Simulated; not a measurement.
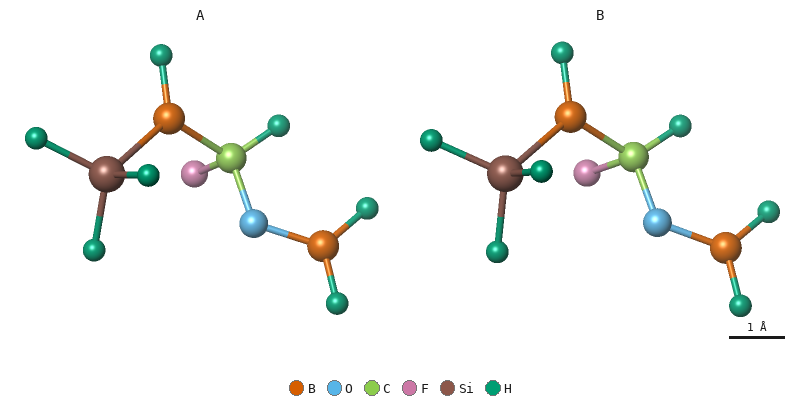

Two geometries of CH$_{7}$B$_{2}$FOSi, drawn at one scale. One is the start of a relaxation, the other its converged end. A ball-and-stick model, seen from a free direction.

Computed with RKS PBE0-D4/def2-TZVP. Settings: force threshold 0.005 eV/Å; at most 150 steps.

Which geometry has the lower energy?

Structure A is the relaxed one. The start comes from PBE-D4/def2-SVP. The atom that moves furthest after the best rigid fit is the F atom (0.21 Å). By element the largest moves are F 0.21 Å, H 0.17 Å, O 0.10 Å, C 0.09 Å, B 0.07 Å, Si 0.04 Å. Some distances before and after: C–F 1.425 → 1.395 Å, B–H 1.215 → 1.195 Å, H–Si 1.514 → 1.494 Å, C–H 1.113 → 1.096 Å. Bond angles that change, for instance: F–C–B 92.1° → 100.4°, B–C–H 120.6° → 117.3°, O–C–B 116.0° → 114.0°. The energy falls by 1.40 kcal/mol in 18 accepted moves (19 points after the start). Largest force component: 0.58 eV/Å at the start, 0.0037 eV/Å at the end. The line search rejected the trial step at point 12 of the run, counted from 0. The run took 98 s on 4 threads of Arm Neoverse V1 (shared host).
